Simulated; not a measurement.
ScSn3Se: single-point calculation

ScSn3Se (P-6m2, 5 atoms in the cell), computed with DFT PBE, scalar-relativistic, plane waves, PAW, spin-polarised.

The structure was made by a generator, so it may or may not be a known phase. Figures and captions count atoms from 1; the log counts them from 0 in places.

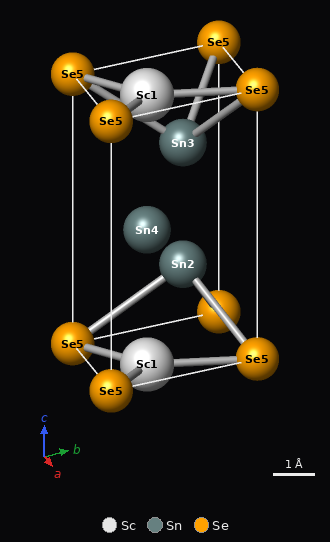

The structure as given in the input (ball-and-stick view of the cell of the calculation, seen slightly off an axis; atoms are numbered from 1 in the order of the input).

## The input
```yaml
crystal:
  lattice:
    - [4.7570777362, 0.0, 0.0]
    - [-2.3785388681, 4.1197501673, 0.0]
    - [0.0, 0.0, 6.7863046036]
  atoms:
    - { symbol: Sc, position: [0.6666666667, 0.3333333333, 0.0], spin: 1.0 }
    - { symbol: Sn, position: [0.3333333333, 0.6666666667, 0.2743312648] }
    - { symbol: Sn, position: [0.3333333333, 0.6666666667, 0.7256687352] }
    - { symbol: Sn, position: [0.6666666667, 0.3333333333, 0.5] }
    - { symbol: Se, position: [0.0, 0.0, 0.0] }
basis:
  ecutwfc: 420
kpoints:
  mp_grid: { grid: [6, 6, 4] }
hamiltonian:
  xc: pbe
scf:
  occupations: { method: gaussian, width: 0.1 }
  lower_state_search: "off"
output:
  forces: true
  stress: true
  eigenvalues: true
  populations: true
magnetization:
  spin_polarized: true
```

Run as:
```bash
dft run input.yaml --threads 1 --pin off --max-ram 2560MiB --backend cpu --events-out ev --progress --plain --runs-dir out
```

## The program's output
```
Engine: dft, x86_64-unknown-linux-gnu
Pseudopotentials: kind: paw
Pseudopotential: Sc, paw, valence charge 11, recommended cutoff 420 eV (normal), Sc.paw
Pseudopotential: Sn, paw, valence charge 14, recommended cutoff 420 eV (normal), Sn.paw
Pseudopotential: Se, paw, valence charge 16, recommended cutoff 420 eV (normal), Se.paw
Functional definition: PBE
  parameter kappa = 0.804
  parameter beta = 0.06672455060314922
  exchange = pbe_x(kappa = kappa, mu = beta*pi^2/3)
  correlation = pbe_c(beta = beta)
Crystal: 5 atoms, lattice volume = 132.998 Å³
Basis set: ecut = 420 eV, 2561 PW (Γ), exchange–correlation on 64×64×96 points (8 copies of the dense FFT grid, shifted against one another)
Bands: 42, of which v1, the nominal top of the filled ones, is band 35 counted from 1 (34 counted from 0)
Symmetry: 12 space group operations
Space group: P-6m2 (ITA 187), of the structure as read, at distance tolerance 5.1e-5 Å
Magnetic group: BNS 187.209 (UNI 1439), of the structure as read, at distance tolerance 5.1e-5 Å
k-points: 21 of 144 (time reversal used)
Non-local potential: Sc, projectors of the file, l = 0: 3, l = 1: 2, l = 2: 3, l = 3: 1
Non-local potential: Sn, projectors of the file, l = 0: 2, l = 1: 2, l = 2: 2, l = 3: 2
Non-local potential: Se, projectors of the file, l = 0: 2, l = 1: 2, l = 2: 3, l = 3: 1
PAW form: soft (Blöchl's): semilocal exchange-correlation on the pseudo side does not see the compensation charge
PAW one-centre angular grid: Sc, 590 points (default); XC on 64 Gauss nodes
PAW one-centre angular grid: Sn, 590 points (default); XC on 64 Gauss nodes
PAW one-centre angular grid: Se, 590 points (default); XC on 64 Gauss nodes
Initial density: superposition of atomic densities (chi_scale 0.1, normalization cell, long waves kept (reshape's long-wave potential 0.04 eV rms))
Starting moments: Σ|m| = 1 μB on 1 of 5 sites
Initial wavefunctions: pseudopotential atomic-orbital guess
Functional: x = pbe(κ = 0.804, μ = 0.2195149727645171), c = pbe(β = 0.06672455060314922)
SCF iter   1: F=—  HF=-25681.664979 eV  |F-HF|=—  |Δ(HF+E_count)|=         —  Δρ=4.39e-2 (↑3.57e-2 ↓4.39e-2)  dr2=1.87e1  dr2_m=5.29e-2  M=0.835 μB ∫|m|=1.053 μB  β_m=0.30  ethr=3.10e-3  ⟨swp⟩=6.0  Hψ=6462  notcnv=0
preconditioner: auto → Kerker (q_TF=auto, 2.446 Å⁻¹)  [metal: Δε(μ)=0.020 eV  Ē_g=15.796 eV  σ=0.100 eV  W_gap=0.11  n_scr=34 (ndim 8)  ℏωp=23.0 eV  f_vac=0.010  D(μ)=4.31/eV (n_scr^D=34)]
spin=Collinear: Kerker preconditioning applied to the charge; magnetization (m = ρ↑ − ρ↓) channel mixes plain (no charge-response kernel on spin).
SCF iter   2: F=—  HF=-25679.786154 eV  |F-HF|=—  |Δ(HF+E_count)|=    1.88e0  Δρ=1.91e-2 (↑1.91e-2 ↓1.71e-2)  dr2=1.27e0  dr2_m=2.39e-1  M=0.511 μB ∫|m|=0.576 μB  β_m=0.30  ethr=3.10e-3  ⟨swp⟩=3.0  Hψ=3850  notcnv=0  defer=71
SCF iter   3: F=—  HF=-25679.651937 eV  |F-HF|=—  |Δ(HF+E_count)|=   1.34e-1  Δρ=1.48e-2 (↑1.48e-2 ↓1.25e-2)  dr2=6.44e-1  dr2_m=1.43e-1  M=0.457 μB ∫|m|=0.512 μB  β_m=0.30  ethr=1.84e-3  ⟨swp⟩=2.0  Hψ=2030  notcnv=0  defer=78
SCF iter   4: F=—  HF=-25679.493364 eV  |F-HF|=—  |Δ(HF+E_count)|=   1.59e-1  Δρ=9.19e-3 (↑9.19e-3 ↓8.37e-3)  dr2=5.04e-2  dr2_m=8.41e-2  M=0.425 μB ∫|m|=0.467 μB  β_m=0.30  ethr=9.34e-4  ⟨swp⟩=2.2  Hψ=2751  notcnv=0  defer=77
SCF iter   5: F=—  HF=-25679.499134 eV  |F-HF|=—  |Δ(HF+E_count)|=   5.77e-3  Δρ=6.63e-3 (↑6.16e-3 ↓6.63e-3)  dr2=1.88e-2  dr2_m=4.71e-2  M=0.401 μB ∫|m|=0.436 μB  β_m=0.30  ethr=7.31e-5  ⟨swp⟩=1.2  Hψ=2119  notcnv=0  defer=74
SCF iter   6: F=—  HF=-25679.508241 eV  |F-HF|=—  |Δ(HF+E_count)|=   9.11e-3  Δρ=5.36e-3 (↑4.29e-3 ↓5.36e-3)  dr2=9.39e-3  dr2_m=2.74e-2  M=0.374 μB ∫|m|=0.405 μB  β_m=0.30  ethr=2.73e-5  ⟨swp⟩=2.0  Hψ=2290  notcnv=0  defer=74
Mixer restart at iter 6: flushing history
spin-set hold released at iteration 6 (site moments contracting): the magnetisation degrees of freedom join the quasi-Newton model from the next iteration; the mixer history was flushed
SCF iter   7: F=—  HF=-25679.512171 eV  |F-HF|=—  |Δ(HF+E_count)|=   3.93e-3  Δρ=3.98e-3 (↑3.65e-3 ↓3.98e-3)  dr2=4.14e-3  dr2_m=1.72e-2  M=0.342 μB ∫|m|=0.369 μB  β_m=0.65  ethr=1.36e-5  ⟨swp⟩=1.5  Hψ=1797  notcnv=0  defer=74
SCF iter   8: F=—  HF=-25679.521884 eV  |F-HF|=—  |Δ(HF+E_count)|=   9.71e-3  Δρ=1.20e-3 (↑4.49e-4 ↓1.20e-3)  dr2=3.29e-3  dr2_m=7.07e-4  M=0.219 μB ∫|m|=0.233 μB  β_m=0.63  ethr=6.01e-6  ⟨swp⟩=2.0  Hψ=2749  notcnv=0  defer=74
SCF iter   9: F=—  HF=-25679.522707 eV  |F-HF|=—  |Δ(HF+E_count)|=   8.24e-4  Δρ=3.99e-4 (↑3.40e-4 ↓3.99e-4)  dr2=4.11e-4  dr2_m=1.40e-4  M=0.167 μB ∫|m|=0.176 μB  β_m=0.81  ethr=4.77e-6  ⟨swp⟩=2.1  Hψ=2476  notcnv=0  defer=74
SCF iter  10: F=—  HF=-25679.523899 eV  |F-HF|=—  |Δ(HF+E_count)|=   1.19e-3  Δρ=2.23e-4 (↑1.82e-4 ↓2.23e-4)  dr2=8.27e-5  dr2_m=4.57e-5  M=0.086 μB ∫|m|=0.090 μB  β_m=0.81  ethr=5.96e-7  ⟨swp⟩=2.0  Hψ=3079  notcnv=0  defer=74
SCF iter  11: F=—  HF=-25679.524184 eV  |F-HF|=—  |Δ(HF+E_count)|=   2.84e-4  Δρ=8.48e-5 (↑8.48e-5 ↓7.48e-5)  dr2=3.24e-6  dr2_m=7.21e-6  M=0.032 μB ∫|m|=0.033 μB  β_m=0.91  ethr=1.20e-7  ⟨swp⟩=2.1  Hψ=3220  notcnv=0  defer=79
SCF iter  12: F=—  HF=-25679.524219 eV  |F-HF|=—  |Δ(HF+E_count)|=   3.52e-5  Δρ=3.91e-5 (↑3.91e-5 ↓3.62e-5)  dr2=1.25e-6  dr2_m=1.57e-6  M=0.016 μB ∫|m|=0.016 μB  β_m=0.95  ethr=4.69e-9  ⟨swp⟩=2.9  Hψ=3389  notcnv=0  defer=79
SCF iter  13: F=—  HF=-25679.524229 eV  |F-HF|=—  |Δ(HF+E_count)|=   1.03e-5  Δρ=1.73e-5 (↑1.73e-5 ↓1.18e-5)  dr2=7.44e-7  dr2_m=2.04e-7  M=0.006 μB ∫|m|=0.006 μB  β_m=0.98  ethr=1.81e-9  ⟨swp⟩=2.5  Hψ=3255  notcnv=0  defer=79
SCF iter  14: F=—  HF=-25679.524230 eV  |F-HF|=—  |Δ(HF+E_count)|=   1.06e-6  Δρ=9.58e-6 (↑9.58e-6 ↓8.12e-6)  dr2=1.97e-7  dr2_m=8.17e-8  M=0.003 μB ∫|m|=0.003 μB  β_m=0.99  ethr=1.08e-9  ⟨swp⟩=2.0  Hψ=2820  notcnv=0  defer=79
iter 15 did not close the SCF: its close was put off for a magnetic moment that had not settled (scf_convergence_deferred on its scf_iter line)
SCF iter  15: F=-25679.524231 eV  HF=-25679.524231 eV  |F-HF|=2.16e-8  |Δ(HF+E_count)|=   4.13e-7  Δρ=4.00e-6 (↑3.57e-6 ↓4.00e-6)  dr2=1.77e-8  dr2_m=1.58e-8  M=0.001 μB ∫|m|=0.001 μB  β_m=0.99  ethr=1.45e-10  ⟨swp⟩=11.6  Hψ=7403  notcnv=0
iter 16 did not close the SCF: its close was put off for a magnetic moment that had not settled (scf_convergence_deferred on its scf_iter line)
SCF iter  16: F=-25679.524231 eV  HF=-25679.524231 eV  |F-HF|=1.32e-9  |Δ(HF+E_count)|=   8.87e-8  Δρ=1.03e-6 (↑1.03e-6 ↓7.62e-7)  dr2=6.29e-9  dr2_m=5.35e-10  M=0.000 μB ∫|m|=0.000 μB  β_m=1.00  ethr=2.57e-11  ⟨swp⟩=2.7  Hψ=5553  notcnv=0
iter 17 did not close the SCF: its close was put off for a magnetic moment that had not settled (scf_convergence_deferred on its scf_iter line)
SCF iter  17: F=-25679.524231 eV  HF=-25679.524231 eV  |F-HF|=4.26e-10  |Δ(HF+E_count)|=   4.67e-9  Δρ=4.48e-7 (↑3.83e-7 ↓4.48e-7)  dr2=1.23e-9  dr2_m=8.05e-11  M=0.000 μB ∫|m|=0.000 μB  β_m=1.00  ethr=9.12e-12  ⟨swp⟩=1.0  Hψ=4807  notcnv=0
SCF iter  18: F=-25679.524231 eV  HF=-25679.524231 eV  |F-HF|=1.09e-11  |Δ(HF+E_count)|=  6.98e-10  Δρ=1.48e-7 (↑1.48e-7 ↓1.01e-7)  dr2=7.09e-11  dr2_m=1.05e-11  M=0.000 μB ∫|m|=0.000 μB  ethr=1.78e-12  ⟨swp⟩=1.0  Hψ=5043  notcnv=0
WARN: the starting moments were not kept: the SCF closed with an absolute magnetisation of 4.1e-5 μB, where they sum to 1 μB in size (1 site). That is at most 0.1 of that sum. Measured as dr2_m measures the in/out step, that magnetisation stands 1.0e-10 eV from none, at or under the dr2_threshold of 1.0e-7 eV: it is no larger than a step whose dr2_m would equal this threshold. The system may hold no moment; this SCF shows only that its start led to no more than that. To try another start: raise the starting moments (crystal.atoms[].spin, magnetization.per_species, magnetization.initial_magnetization, or on a non-collinear deck that types none of these the spinor_matrix: blocks that start its atoms; where the total moment is fixed, keep their sum and leave initial_magnetization as it is; typed ones take the place of any that the run laid by itself, positive ones on a crystal's lanthanoids without a Hubbard term where scf.initial_density.shell_occupations: [] is typed) or, if the notice of its spin-set hold's release reads "site moments contracting" or "site moments show no strong build", lengthen the hold (scf.mixing.spin_hold: { on: { confirm: 4 } }). Each may lead to a state that holds a moment. A second SCF, from the converged charge density, with the starting moments and any scf.initial_density.shell_occupations laid on it anew, would have followed, and was not run: the deck does not ask for one (magnetization.retry_lost_moments is false, the default). To let it run, set magnetization.retry_lost_moments: true and run the deck again, where that key's refused combinations let it; where memory then withholds it, that run's warning says so.
SCF 1 converged in 18 iterations: F = -25679.524231 eV  dr2 = 7.09e-11
  greatest PAW one-centre occupation: 1.000 electrons in one spin orbital (limit 2), on the Se atom at site 4 (counted from 0), in its partial waves of l = 2
```

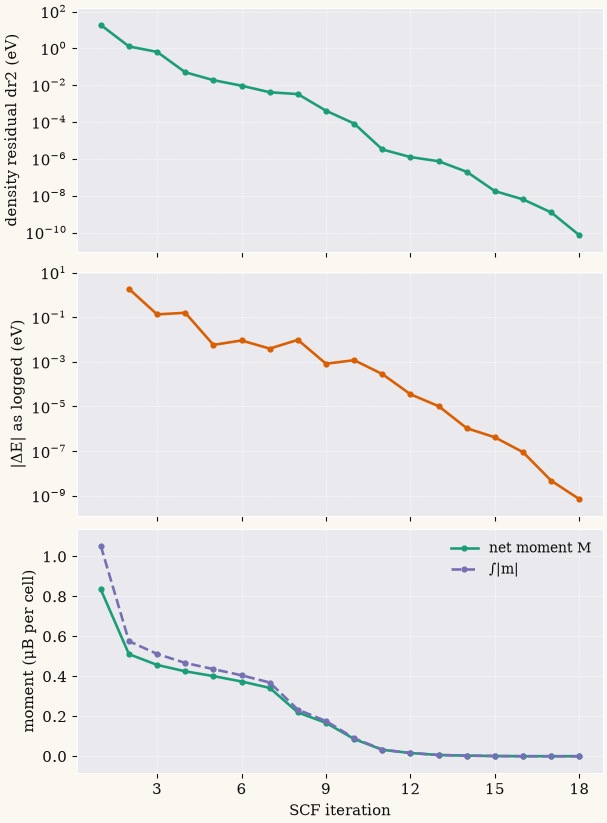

Convergence of the self-consistent field: density residual dr2, size of the energy change and magnetic moment against the SCF iteration. The residual falls at every step. The net moment goes from 0.8 to 0.0 μB per cell, and ∫|m| falls to zero.

```
SCF converged after 18 iterations
Magnetization: 0.0000 μB (34.5000 up, 34.5000 down)
Absolute magnetization: 0.0000 μB (∫|ρ↑−ρ↓|, with the PAW one-centre terms)
Spin contamination: 0.0000 ħ² per cell (⟨S²⟩ above its minimum at these occupations)
Per-site moments (μB) at R_I (Å): [(1.1903376604219011e-5, 1.1329312960111533), (4.741830412144247e-6, 1.2634518406754882), (4.741830412612254e-6, 1.2634518406754882), (7.668204447915672e-7, 1.2971549483034326), (3.0161897053268594e-7, 1.1329312960111533)]
Free energy (F): -25679.524231 eV
Harris-Foulkes:  -25679.524231 eV  (|F-HF|=1.09e-11)
Internal energy: -25679.495324 eV  (E = F + TS)
E sigma→0 (E₀):  -25679.509778 eV
Entropy (-TS):   -0.028907 eV (-5.781 meV/atom)
Fermi energy:    10.096606 eV
--- Per-component energies (eV) ---
  E_band       = -808.368977
  E_kinetic    = 939.395597
  E_local      = -6122.770223  (includes V_loc(G=0)·N_el)
  E_nonlocal   = -610.474683
  E_hartree    = 3231.090872
  E_xc         = -1357.495497
  E_vxc        = -516.962645  (∫ρ·V_xc dr)
  E_paw        = -15273.643102  (= ΣΔE_a)
  E_vpaw       = -959.738140  (= ΣTr[D̂ρ^β])
  E_aug_tail   = -0.000587  (compensation charges beyond the density's cutoff)
  E_ewald      = -6485.597702
  E_smearing   = -0.028907  (= −TS)
  E_closure    = -0.000000  (closes the sum)
  Σ components = -25679.524231   (vs F -25679.524231, Δ=0.00e0)
--- Forces (eV/Å), atoms counted from 1 ---
  atom   1  Sc     0.00000000     0.00000000     0.00000000
  atom   2  Sn     0.00000000    -0.00000000    -0.02420631
  atom   3  Sn    -0.00000000    -0.00000000     0.02420631
  atom   4  Sn    -0.00000000    -0.00000000     0.00000000
  atom   5  Se     0.00000000     0.00000000     0.00000000
  max |Σ_I F_I| component: 1.39e-17 eV/Å
--- Stress (GPa, compression-positive) ---
        0.210401       0.000000       0.000000
        0.000000       0.210401       0.000000
        0.000000       0.000000       0.163637
  P = ⅓ Tr σ = 0.1948 GPa (1.948 kbar)
--- Band table (eV; the first three rows and the last of 42) ---
  k-point 0 ↑: bands = ["-40.2250", "-37.8955", "-37.8901", "-37.8901", "-37.8846", "-37.8846", "-18.8671", "-18.8498", "-18.8498", "-11.5817", "-11.5775", "-11.5775", "-11.5383", "-11.5383", "-11.4734", "-11.4734", "-11.4415", "-11.4415", "-11.3698", "-11.3483", "-11.3478", "-11.3478", "-11.2872", "-11.2872", "-3.5202", "0.2673", "2.8579", "5.7328", "6.1017", "6.1017", "8.4714", "8.6164", "8.8549", "8.8549", "10.2987", "10.2987", "11.2947", "11.4709", "12.2640", "12.2640", "12.3059", "12.3059"]
  k-point 1 ↑: bands = ["-40.2250", "-37.8955", "-37.8901", "-37.8901", "-37.8846", "-37.8846", "-18.8673", "-18.8498", "-18.8498", "-11.5746", "-11.5746", "-11.5692", "-11.5389", "-11.5389", "-11.4733", "-11.4733", "-11.4449", "-11.4449", "-11.3833", "-11.3468", "-11.3462", "-11.3462", "-11.2879", "-11.2879", "-3.5030", "0.1439", "3.0382", "5.7756", "6.1196", "6.1196", "8.0083", "8.7819", "8.7819", "9.1669", "10.3419", "10.4906", "10.4906", "11.7496", "11.7496", "12.2137", "12.2137", "12.8364"]
  k-point 2 ↑: bands = ["-40.2250", "-37.8955", "-37.8901", "-37.8901", "-37.8846", "-37.8846", "-18.8675", "-18.8498", "-18.8498", "-11.5715", "-11.5715", "-11.5548", "-11.5397", "-11.5397", "-11.4732", "-11.4732", "-11.4483", "-11.4483", "-11.3984", "-11.3457", "-11.3447", "-11.3447", "-11.2886", "-11.2886", "-3.4854", "0.0313", "3.2109", "5.8209", "6.1379", "6.1379", "7.8700", "8.7164", "8.7164", "8.9482", "10.7606", "10.7606", "11.1313", "11.3450", "11.3450", "11.7009", "12.1116", "12.1116"]
  k-point 20 ↓: bands = ["-40.2248", "-37.8959", "-37.8902", "-37.8901", "-37.8845", "-37.8841", "-18.8667", "-18.8603", "-18.8556", "-11.5612", "-11.5424", "-11.5167", "-11.5120", "-11.4898", "-11.4705", "-11.4634", "-11.4548", "-11.4451", "-11.4375", "-11.4192", "-11.3370", "-11.3332", "-11.3309", "-11.3124", "-3.0896", "1.9377", "2.6316", "2.6761", "4.9458", "5.4564", "7.7459", "8.1414", "8.7787", "8.8537", "9.7809", "10.2465", "11.3625", "11.7227", "11.8402", "11.8944", "13.0178", "14.0672"]
--- Löwdin populations: 5 sites ---
  site symbol       q [e]    m [muB]
     0     Sc     10.3296     0.0000
     1     Sn     14.0384     0.0000
     2     Sn     14.0384     0.0000
     3     Sn     14.0812     0.0000
     4     Se     16.3170    -0.0000
  spilling = 0.002832 (of n_electrons = 69.000000)
```

## Results in brief

```csv
quantity,value
outcome,converged
space group (tolerance 0.01 Å),P-6m2 (187)
electrons treated,69
free energy,−25679.5242 eV
Fermi energy,10.097 eV
gap on the k-point mesh,none (metallic)
net moment of the cell,0.00 μB
integrated absolute moment,0.00 μB
pressure,0.19 GPa
largest force (length of the vector),0.024 eV/Å
hardware,"1 thread of AMD EPYC (Zen 3), 176 GiB of memory available, shared host"
wall time,57 s
peak memory,0.53 GiB
```

## Remarks

Warnings of the run: some starting moments were not kept.
